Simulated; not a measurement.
**Single-point calculation of C5H12 (charge +1)**

- system: C5H12, charge +1, multiplicity 2
- method: B3LYP/6-31G*, UKS

The geometry is that of the parent species in another charge or spin state. The geometry comes from this level: PBE0-D4/def2-TZVP.

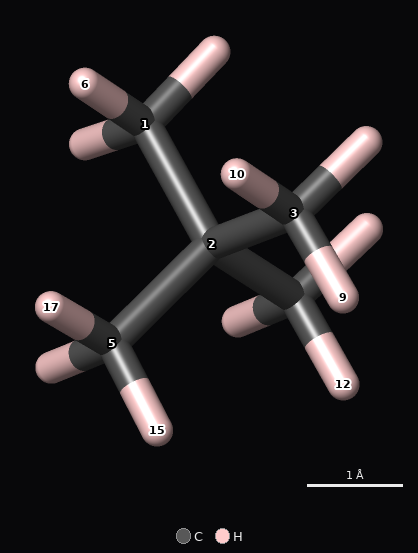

**Figure 1.** The structure as given in the input (stick view, seen at a tilt; atoms are numbered from 1 in the order of the input).

The input
```yaml
crystal:
  periodic: [false, false, false]
  atoms:
    - {symbol: C, position_ang: [-0.374850, 0.301000, -1.448340]}
    - {symbol: C, position_ang: [0.000010, 0.000010, 0.000010]}
    - {symbol: C, position_ang: [1.416690, 0.497480, 0.272700]}
    - {symbol: C, position_ang: [-0.065370, -1.505630, 0.240090]}
    - {symbol: C, position_ang: [-0.976470, 0.707160, 0.935560]}
    - {symbol: H, position_ang: [-0.335080, 1.375390, -1.649300]}
    - {symbol: H, position_ang: [0.309310, -0.195420, -2.142440]}
    - {symbol: H, position_ang: [-1.388230, -0.044570, -1.671780]}
    - {symbol: H, position_ang: [1.712660, 0.293430, 1.305680]}
    - {symbol: H, position_ang: [1.492470, 1.576250, 0.109120]}
    - {symbol: H, position_ang: [2.138940, 0.006940, -0.386100]}
    - {symbol: H, position_ang: [0.198330, -1.750550, 1.272920]}
    - {symbol: H, position_ang: [0.626640, -2.038770, -0.418060]}
    - {symbol: H, position_ang: [-1.071600, -1.890270, 0.050780]}
    - {symbol: H, position_ang: [-0.730840, 0.508630, 1.982710]}
    - {symbol: H, position_ang: [-2.001950, 0.368790, 0.761790]}
    - {symbol: H, position_ang: [-0.950670, 1.790140, 0.784670]}
basis:
  gaussian:
    orbitals: 6-31G_st_-spherical.json
magnetization:
  spin_polarized: true
  initial_magnetization: 1
accuracy: high
output:
  orbitals: {seedname: orbitals}
total_charge: 1
hamiltonian:
  xc: {name: B3LYP}
```

Run on 1 thread of Arm Neoverse V2, 24 GiB of memory available, shared host.

Run as:
```bash
dft run job.yaml --threads 1 --pin off --max-ram 3480MiB --events-out events.jsonl --progress --plain --runs-dir runs
```

What the program printed
```
Functional definition: B3LYP
  name "B3LYP"
  parameter a0 = 0.2
  parameter ax = 0.72
  parameter ac = 0.81
  exchange = (1 - a0 - ax)*slater_x + ax*b88_x + a0*exact_x
  correlation = (1 - ac)*vwn_rpa_c + ac*lyp_c
2487 factors; integrals over basis functions are off by at most 3.3e-9 eV
mean field evaluation 1: about -5356.4632 eV, gradient 5.3e1 eV
mean field evaluation 2: about -5349.9186 eV, gradient 6.3e1 eV
mean field evaluation 4: about -5370.4075 eV, gradient 2.6e0 eV
mean field evaluation 8: about -5370.7734 eV, gradient 1.8e-1 eV
mean field evaluation 16: about -5370.7740 eV, gradient 1.3e-2 eV
mean field evaluation 32: about -5370.7740 eV, gradient 7.4e-6 eV
mean field evaluation 64: about -5370.6638 eV, gradient 1.3e0 eV
mean field -5370.77403874 eV, -197.3723054822 hartree, gradient 7.2e-8 eV, S^2 0.751872; 8 other end points of the search recorded, 0 dependent functions left out
reference -5370.77407417 eV, -197.3723067842 hartree; 21, 20 occupied and 73, 74 virtual orbitals, 2487 factors
Total energy: -5370.77407417 eV, -197.3723067842 hartree
```

Key numbers

```tsv
quantity	value
outcome	converged
total energy	−197.372307 hartree
basis functions	94
⟨S²⟩	0.752
SCF solution under orbital rotations	stable
HOMO (either spin)	−14.70 eV
LUMO (either spin)	−13.01 eV
wall time	99 s
peak memory	0.54 GiB
```
